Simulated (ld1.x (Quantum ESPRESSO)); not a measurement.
# Sr: generating and testing an ultrasoft potential, part 2 of 2

Do these settings give a usable potential? It is generated, then checked for transferability, scattering, ghosts and hardness.

ld1.x (Quantum ESPRESSO) 7.5; PBE, scalar-relativistic. Earlier steps stand in the parts before.

## 3. Configuration tests

The input, Sr.test.in:

```
 &input
   title='Sr', zed=38., rel=1, dft='PBE', iswitch=2,
   config='[Kr] 4d0 4f-2 5s2 5p0'
 /
 &test
   file_pseudo='Sr.UPF', nconf=8,
   configts(1)='4s2 4p6 4d0 5s2 5p0',
   configts(2)='4s2 4p6 4d0 5s1 5p0',
   configts(3)='4s2 4p6 4d0 5s0 5p0',
   configts(4)='4s2 4p6 4d0 5s1.5 5p0',
   configts(5)='4s2 4p6 4d0 5s0 5p1',
   configts(6)='4s2 4p6 4d1 5s0 5p0',
   configts(7)='4s2 4p6 4d0 5s1 5p1',
   configts(8)='4s2 4p6 4d0 5s0 5p2'
 /
```

Launch:

```console
$ ld1.x < Sr.test.in > Sr.test.out
```

Sr.test.out, the pseudopotential blocks:

```text
     ---------------------- Testing the pseudopotential ----------------------

     Sr
     scalar relativistic calculation

     atomic number is 38.00   valence charge is 10.00
     dft =PBE   lsd =0 sic =0 latt =0  beta=0.20 tr2=1.0E-14
     mesh =1221 r(mesh) = 100.72700 xmin = -7.00 dx = 0.01250

     n l     nl             e AE (Ry)        e PS (Ry)    De AE-PS (Ry)
     1 0     4S   1( 2.00)       -3.00610       -3.00616        0.00007
     2 1     4P   1( 6.00)       -1.67738       -1.67744        0.00006
     3 2     4D   1( 0.00)       -0.09418       -0.09420        0.00002
     2 0     5S   1( 2.00)       -0.25916       -0.25917        0.00001
     3 1     5P   1( 0.00)       -0.09440       -0.09440        0.00000

     eps = 2.5E-15  iter =  8

     Etot =   -6358.990249 Ry,   -3179.495124 Ha,  -86518.469900 eV
     Etotps =   -62.878767 Ry,     -31.439383 Ha,    -855.509204 eV

     Ekin =      16.831142 Ry,       8.415571 Ha,     228.999357 eV
     Encl =    -111.261542 Ry,     -55.630771 Ha,   -1513.790401 eV
     Ehrt =      47.800419 Ry,      23.900210 Ha,     650.357836 eV
     Ecxc =      -9.622322 Ry,      -4.811161 Ha,    -130.918364 eV
     (Ecc =      -0.647182 Ry,      -0.323591 Ha,      -8.805362 eV)
     Epseu=      -6.626464 Ry,      -3.313232 Ha,     -90.157633 eV

     ---------------------- End of pseudopotential test ----------------------

     ---------------------- Testing the pseudopotential ----------------------

     Sr
     scalar relativistic calculation

     atomic number is 38.00   valence charge is 10.00
     dft =PBE   lsd =0 sic =0 latt =0  beta=0.20 tr2=1.0E-14
     mesh =1221 r(mesh) = 100.72700 xmin = -7.00 dx = 0.01250

     n l     nl             e AE (Ry)        e PS (Ry)    De AE-PS (Ry)
     1 0     4S   1( 2.00)       -3.47143       -3.46482       -0.00661  !
     2 1     4P   1( 6.00)       -2.13981       -2.13411       -0.00570  !
     3 2     4D   1( 0.00)       -0.49904       -0.49560       -0.00343
     2 0     5S   1( 1.00)       -0.61357       -0.61267       -0.00090
     3 1     5P   1( 0.00)       -0.39857       -0.39698       -0.00159

     eps = 2.6E-15  iter = 17

     Etot =   -6358.557701 Ry,   -3179.278851 Ha,  -86512.584789 eV
     Etotps =   -62.446962 Ry,     -31.223481 Ha,    -849.634205 eV
     dEtot_ae =       0.432548 Ry
     dEtot_ps =       0.431804 Ry,   Delta E=       0.000743 Ry

     Ekin =      15.518904 Ry,       7.759452 Ha,     211.145440 eV
     Encl =    -106.662464 Ry,     -53.331232 Ha,   -1451.216751 eV
     Ehrt =      43.531831 Ry,      21.765916 Ha,     592.280736 eV
     Ecxc =      -9.346274 Ry,      -4.673137 Ha,    -127.162533 eV
     (Ecc =      -0.647182 Ry,      -0.323591 Ha,      -8.805362 eV)
     Epseu=      -5.488959 Ry,      -2.744480 Ha,     -74.681097 eV

     ---------------------- End of pseudopotential test ----------------------

     ---------------------- Testing the pseudopotential ----------------------

     Sr
     scalar relativistic calculation

     atomic number is 38.00   valence charge is 10.00
     dft =PBE   lsd =0 sic =0 latt =0  beta=0.20 tr2=1.0E-14
     mesh =1221 r(mesh) = 100.72700 xmin = -7.00 dx = 0.01250

     n l     nl             e AE (Ry)        e PS (Ry)    De AE-PS (Ry)
     1 0     4S   1( 2.00)       -4.02216       -4.03010        0.00794  !
     2 1     4P   1( 6.00)       -2.68392       -2.69226        0.00833  !
     3 2     4D   1( 0.00)       -0.97686       -0.97928        0.00241
     2 0     5S   1( 0.00)       -0.99935       -1.00649        0.00714  !
     3 1     5P   1( 0.00)       -0.72096       -0.71985       -0.00111

     eps = 1.2E-15  iter =  9

     Etot =   -6357.748724 Ry,   -3178.874362 Ha,  -86501.578090 eV
     Etotps =   -61.636129 Ry,     -30.818064 Ha,    -838.602256 eV
     dEtot_ae =       1.241525 Ry
     dEtot_ps =       1.242638 Ry,   Delta E=      -0.001113 Ry

     Ekin =      14.024099 Ry,       7.012049 Ha,     190.807583 eV
     Encl =    -100.952093 Ry,     -50.476046 Ha,   -1373.523191 eV
     Ehrt =      38.769308 Ry,      19.384654 Ha,     527.483312 eV
     Ecxc =      -9.026972 Ry,      -4.513486 Ha,    -122.818208 eV
     (Ecc =      -0.647182 Ry,      -0.323591 Ha,      -8.805362 eV)
     Epseu=      -4.450472 Ry,      -2.225236 Ha,     -60.551751 eV

     ---------------------- End of pseudopotential test ----------------------

     ---------------------- Testing the pseudopotential ----------------------

     Sr
     scalar relativistic calculation

     atomic number is 38.00   valence charge is 10.00
     dft =PBE   lsd =0 sic =0 latt =0  beta=0.20 tr2=1.0E-14
     mesh =1221 r(mesh) = 100.72700 xmin = -7.00 dx = 0.01250

     n l     nl             e AE (Ry)        e PS (Ry)    De AE-PS (Ry)
     1 0     4S   1( 2.00)       -3.22695       -3.22145       -0.00550  !
     2 1     4P   1( 6.00)       -1.89714       -1.89225       -0.00489
     3 2     4D   1( 0.00)       -0.28596       -0.28371       -0.00225
     2 0     5S   1( 1.50)       -0.43071       -0.42977       -0.00093
     3 1     5P   1( 0.00)       -0.24050       -0.23979       -0.00071

     eps = 4.0E-15  iter = 13

     Etot =   -6358.818329 Ry,   -3179.409165 Ha,  -86516.130813 eV
     Etotps =   -62.707086 Ry,     -31.353543 Ha,    -853.173365 eV
     dEtot_ae =       0.171920 Ry
     dEtot_ps =       0.171681 Ry,   Delta E=       0.000239 Ry

     Ekin =      16.179742 Ry,       8.089871 Ha,     220.136610 eV
     Encl =    -109.106858 Ry,     -54.553429 Ha,   -1484.474427 eV
     Ehrt =      45.741992 Ry,      22.870996 Ha,     622.351503 eV
     Ecxc =      -9.491302 Ry,      -4.745651 Ha,    -129.135739 eV
     (Ecc =      -0.647182 Ry,      -0.323591 Ha,      -8.805362 eV)
     Epseu=      -6.030660 Ry,      -3.015330 Ha,     -82.051311 eV

     ---------------------- End of pseudopotential test ----------------------

     ---------------------- Testing the pseudopotential ----------------------

     Sr
     scalar relativistic calculation

     atomic number is 38.00   valence charge is 10.00
     dft =PBE   lsd =0 sic =0 latt =0  beta=0.20 tr2=1.0E-14
     mesh =1221 r(mesh) = 100.72700 xmin = -7.00 dx = 0.01250

     n l     nl             e AE (Ry)        e PS (Ry)    De AE-PS (Ry)
     1 0     4S   1( 2.00)       -3.56278       -3.57576        0.01298  !
     2 1     4P   1( 6.00)       -2.22840       -2.24100        0.01260  !
     3 2     4D   1( 0.00)       -0.56456       -0.56755        0.00300
     2 0     5S   1( 0.00)       -0.66104       -0.66516        0.00411
     3 1     5P   1( 1.00)       -0.44458       -0.44411       -0.00047

     eps = 2.2E-15  iter = 12

     Etot =   -6358.341830 Ry,   -3179.170915 Ha,  -86509.647715 eV
     Etotps =   -62.228564 Ry,     -31.114282 Ha,    -846.662743 eV
     dEtot_ae =       0.648419 Ry
     dEtot_ps =       0.650203 Ry,   Delta E=      -0.001784 Ry

     Ekin =      14.990244 Ry,       7.495122 Ha,     203.952655 eV
     Encl =    -105.507080 Ry,     -52.753540 Ha,   -1435.496948 eV
     Ehrt =      42.597448 Ry,      21.298724 Ha,     579.567807 eV
     Ecxc =      -9.256016 Ry,      -4.628008 Ha,    -125.934515 eV
     (Ecc =      -0.647182 Ry,      -0.323591 Ha,      -8.805362 eV)
     Epseu=      -5.053160 Ry,      -2.526580 Ha,     -68.751741 eV

     ---------------------- End of pseudopotential test ----------------------

     ---------------------- Testing the pseudopotential ----------------------

     Sr
     scalar relativistic calculation

     atomic number is 38.00   valence charge is 10.00
     dft =PBE   lsd =0 sic =0 latt =0  beta=0.20 tr2=1.0E-14
     mesh =1221 r(mesh) = 100.72700 xmin = -7.00 dx = 0.01250

     n l     nl             e AE (Ry)        e PS (Ry)    De AE-PS (Ry)
     1 0     4S   1( 2.00)       -3.32041       -3.31820       -0.00221
     2 1     4P   1( 6.00)       -1.99911       -1.99694       -0.00217
     3 2     4D   1( 1.00)       -0.40920       -0.40899       -0.00021
     2 0     5S   1( 0.00)       -0.55275       -0.55343        0.00068
     3 1     5P   1( 0.00)       -0.35334       -0.35329       -0.00004

     eps = 9.1E-17  iter = 12

     Etot =   -6358.428050 Ry,   -3179.214025 Ha,  -86510.820795 eV
     Etotps =   -62.315759 Ry,     -31.157879 Ha,    -847.849093 eV
     dEtot_ae =       0.562199 Ry
     dEtot_ps =       0.563008 Ry,   Delta E=      -0.000809 Ry

     Ekin =      14.513746 Ry,       7.256873 Ha,     197.469570 eV
     Encl =    -108.208821 Ry,     -54.104410 Ha,   -1472.256007 eV
     Ehrt =      44.784687 Ry,      22.392344 Ha,     609.326709 eV
     Ecxc =      -9.538688 Ry,      -4.769344 Ha,    -129.780462 eV
     (Ecc =      -0.647182 Ry,      -0.323591 Ha,      -8.805362 eV)
     Epseu=      -3.866683 Ry,      -1.933342 Ha,     -52.608903 eV

     ---------------------- End of pseudopotential test ----------------------

     ---------------------- Testing the pseudopotential ----------------------

     Sr
     scalar relativistic calculation

     atomic number is 38.00   valence charge is 10.00
     dft =PBE   lsd =0 sic =0 latt =0  beta=0.20 tr2=1.0E-14
     mesh =1221 r(mesh) = 100.72700 xmin = -7.00 dx = 0.01250

     n l     nl             e AE (Ry)        e PS (Ry)    De AE-PS (Ry)
     1 0     4S   1( 2.00)       -3.10338       -3.10519        0.00182
     2 1     4P   1( 6.00)       -1.77262       -1.77447        0.00185
     3 2     4D   1( 0.00)       -0.15954       -0.15886       -0.00067
     2 0     5S   1( 1.00)       -0.30726       -0.30748        0.00022
     3 1     5P   1( 1.00)       -0.13417       -0.13368       -0.00049

     eps = 7.3E-15  iter = 15

     Etot =   -6358.821266 Ry,   -3179.410633 Ha,  -86516.170764 eV
     Etotps =   -62.709584 Ry,     -31.354792 Ha,    -853.207357 eV
     dEtot_ae =       0.168983 Ry
     dEtot_ps =       0.169183 Ry,   Delta E=      -0.000199 Ry

     Ekin =      15.909443 Ry,       7.954722 Ha,     216.459000 eV
     Encl =    -110.250973 Ry,     -55.125487 Ha,   -1500.040911 eV
     Ehrt =      46.906727 Ry,      23.453364 Ha,     638.198538 eV
     Ecxc =      -9.549783 Ry,      -4.774891 Ha,    -129.931417 eV
     (Ecc =      -0.647182 Ry,      -0.323591 Ha,      -8.805362 eV)
     Epseu=      -5.724998 Ry,      -2.862499 Ha,     -77.892567 eV

     ---------------------- End of pseudopotential test ----------------------

     ---------------------- Testing the pseudopotential ----------------------

     Sr
     scalar relativistic calculation

     atomic number is 38.00   valence charge is 10.00
     dft =PBE   lsd =0 sic =0 latt =0  beta=0.20 tr2=1.0E-14
     mesh =1221 r(mesh) = 100.72700 xmin = -7.00 dx = 0.01250

     n l     nl             e AE (Ry)        e PS (Ry)    De AE-PS (Ry)
     1 0     4S   1( 2.00)       -3.19309       -3.20826        0.01517  !
     2 1     4P   1( 6.00)       -1.86001       -1.87441        0.01441  !
     3 2     4D   1( 0.00)       -0.21958       -0.22273        0.00315
     2 0     5S   1( 0.00)       -0.34784       -0.35099        0.00315
     3 1     5P   1( 2.00)       -0.16686       -0.16677       -0.00010

     eps = 5.8E-15  iter =  9

     Etot =   -6358.644305 Ry,   -3179.322153 Ha,  -86513.763095 eV
     Etotps =   -62.530791 Ry,     -31.265395 Ha,    -850.774752 eV
     dEtot_ae =       0.345944 Ry
     dEtot_ps =       0.347976 Ry,   Delta E=      -0.002032 Ry

     Ekin =      15.349769 Ry,       7.674885 Ha,     208.844249 eV
     Encl =    -109.185874 Ry,     -54.592937 Ha,   -1485.549494 eV
     Ehrt =      46.012424 Ry,      23.006212 Ha,     626.030915 eV
     Ecxc =      -9.481855 Ry,      -4.740927 Ha,    -129.007207 eV
     (Ecc =      -0.647182 Ry,      -0.323591 Ha,      -8.805362 eV)
     Epseu=      -5.225255 Ry,      -2.612627 Ha,     -71.093215 eV

     ---------------------- End of pseudopotential test ----------------------
```

Energies count from the reference configuration 4s2 4p6 4d0 5s2 5p0; the error is all-electron less pseudo.

| valence configuration | charge | ΔE all-electron (eV) | error AE − PS (meV) |
| --- | --- | --- | --- |
| 4s2 4p6 4d0 5s1 5p0 | +1 | 5.885 | +10 |
| 4s2 4p6 4d0 5s0 5p0 | +2 | 16.892 | -15 |
| 4s2 4p6 4d0 5s1.5 5p0 | +0.5 | 2.339 | +3.3 |
| 4s2 4p6 4d0 5s0 5p1 | +1 | 8.822 | -24 |
| 4s2 4p6 4d1 5s0 5p0 | +1 | 7.649 | -11 |
| 4s2 4p6 4d0 5s1 5p1 | 0 | 2.299 | -2.7 |
| 4s2 4p6 4d0 5s0 5p2 | 0 | 4.707 | -28 |

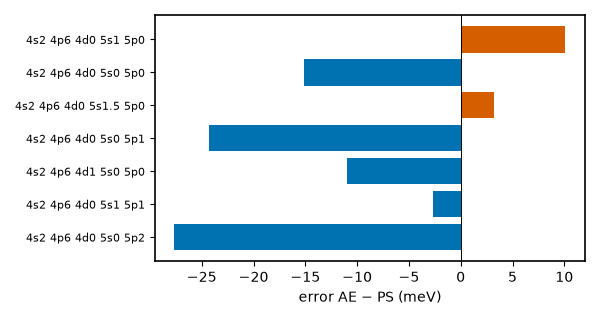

Error of the potential in each test configuration.

## 4. Logarithmic derivatives

Taken from the files of the generation run. The phase is arctan(r·u′/u) with u = r·R, unwrapped, with energies in Ry. A pole is an energy at which the radial function vanishes at the test radius. The pseudo phase is shifted by a multiple of π to meet the all-electron one at the reference energy. Levels narrower than the energy grid can be missing from the poles. Left out: s, where the overlap operator is not positive , so their phases aren't trusted. The last column is the largest difference on the grid between −1 and +1 Ry.

```tsv
channel	radius (bohr)	reference (Ry)	poles AE	poles PS	window around the reference with phases within 0.05 rad (Ry)	largest difference near zero (rad)
p	3.65	-0.09	-1.65, 1.74	-1.65, 1.69	below 2.7	0.003
d	3.65	-0.09	0.26, 3.23	0.26, 3.22	below 1.3	0.015
f	3.65	0.15	1.95, 4.97	2.06	below 2.3	0.028
```

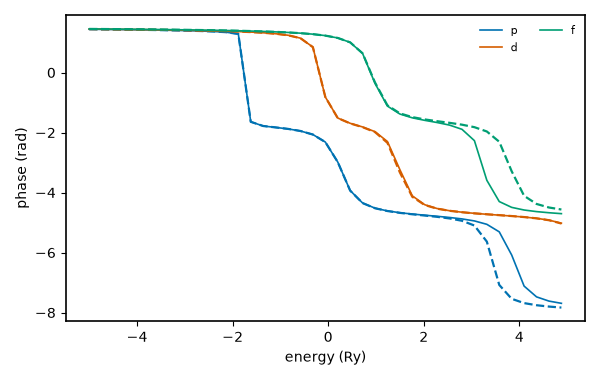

Phases by channel: all-electron solid, pseudo dashed.

## 5. Cutoff and ghost test in a Bessel basis

This step uses the generator's waves and projectors in a separate script. Basis: spherical Bessel functions vanishing at 20 bohr, q² up to the cutoff; potential fixed at the reference.

No cutoffs are read. The overlap operator is not positive in s (lowest eigenvalue -1.085), so the test is not defined there. The ghost test is not conclusive.

## 6. Summary of results

The summary covers parts 1 to 2.

```
                                                quantity                             value
                                                 cutoffs                    not determined
                                            bound ghosts                    not determined
                            largest test error (AE − PS)  -28 meV, for 4s2 4p6 4d0 5s0 5p2
largest phase difference near zero energy, channels read                         0.028 rad
         lowest eigenvalue of the overlap (Bessel basis)                        -1.085 (s)
               density cutoff estimated by the generator                             95 Ry
```

In words: The overlap operator is not positive definite in s, so a plane-wave run would break down once the basis is large enough. The worst unpolarised test, 4s2 4p6 4d0 5s0 5p2, is off by 28 meV on 4.7 eV; by total energies transferability rates as fair. No cutoffs are read. Ghosts could not be judged. Near zero energy the phases of the channels with partial waves that could be evaluated agree within 0.028 rad. All of this concerns the isolated atom, not yet a solid.

The calculation behind this took 2.2 s of wall time on one thread of Arm Neoverse V1. The machine was shared, so the time is rough.
